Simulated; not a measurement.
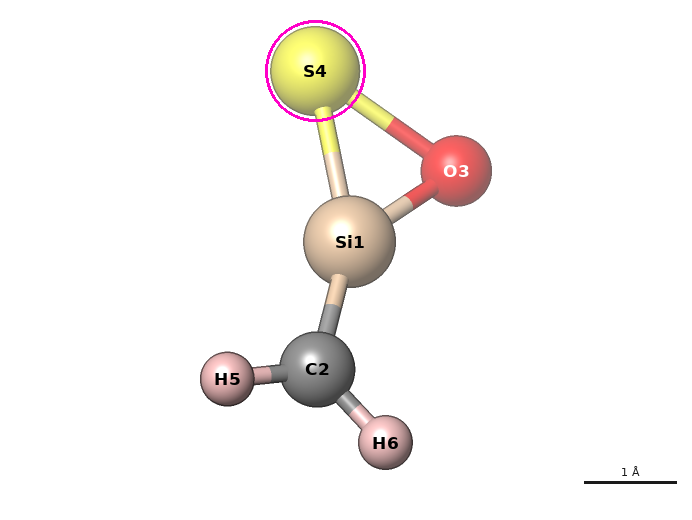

Orthographic view. Atoms fade into the background with distance from the viewer. The geometry was computed by an optimisation with PBE-D4/def2-SVP. No frequency run is at hand to confirm it as a minimum.

> Which atoms are bonded to the circled atom?

The circled atom is S4; it is bonded to Si1, O3.

> What is the shortest path along bonds from the circled atom to H5?

S4–Si1–C2–H5, 3 bonds; through space the two are 4.15 Å apart.

> Which two atoms are farthest apart in space?

S4 and H6, 4.53 Å.

Cost: the run behind this (6 atoms in its input) needed 14 s of wall time on 2 threads of Arm Neoverse V2. The host was shared, so the time is rough. The program was a development build.
